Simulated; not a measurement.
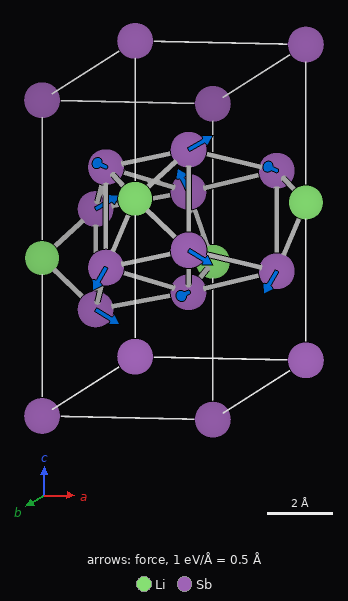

Starting geometry of solid LiSb7 (a generated structure, set up in P-62m) (coarse preliminary run) with the computed forces as blue arrows. The picture is a ball-and-stick view of the cell of the calculation, seen from a free direction.

These are results of DFT PBE, scalar-relativistic, plane waves, PAW, not measurements. Settings: plane-wave cutoff 420 eV; k-point mesh 6 × 6 × 2; occupations gaussian; smearing width 0.1 eV; no spin polarisation; cell and atoms relaxed; force threshold 0.04 eV/Å; at most 70 steps.

Is this structure relaxed? If not, where do the atoms go?

Answer. It isn't relaxed: the largest force vector, on Sb atoms, is 1.85 eV/Å. The atoms end up moving mostly along the starting forces (cosine between the two patterns 1.00). The energy falls by 722 meV per atom in 12 accepted moves (15 points after the start). The largest force component goes from 1.5 to 0.032 eV/Å. The pressure goes from 8.42 to 0.12 GPa. The line search rejected the trial step at point 13 of the run, counted from 0. At 2 points the geometry stayed and the basis and grid were re-selected for the new cell (energy shift of 7.9 meV per atom at most each time). The largest moves relative to the cell, 0.71 Å, are those of Sb atoms. Li stays in place. Cell: a = b 5.271 → 6.121 Å (+16.1 %), c 10.687 → 7.076 Å (−33.8 %). Volume −10.7 %. Near-neighbour distances that change, for instance: Sb–Sb 2.859 → 4.324 Å, Sb–Sb 4.000 → 3.203 Å, Li–Sb 2.369 → 2.929 Å, Sb–Sb 3.400 → 3.062 Å. New near contacts form: Sb–Sb (4.00 → 3.20 Å). Among the angles between lasting bonds that change: Sb–Sb–Sb 114.2° → 144.6°, Sb–Li–Sb 91.7° → 63.0°, Sb–Li–Sb 74.2° → 95.2°. The space group stays P-62m (No. 189). Cost: 5 min on 1 thread of Intel(R) Xeon(R) Platinum 8488C (Sapphire Rapids) (shared host), peak memory 0.58 GiB.
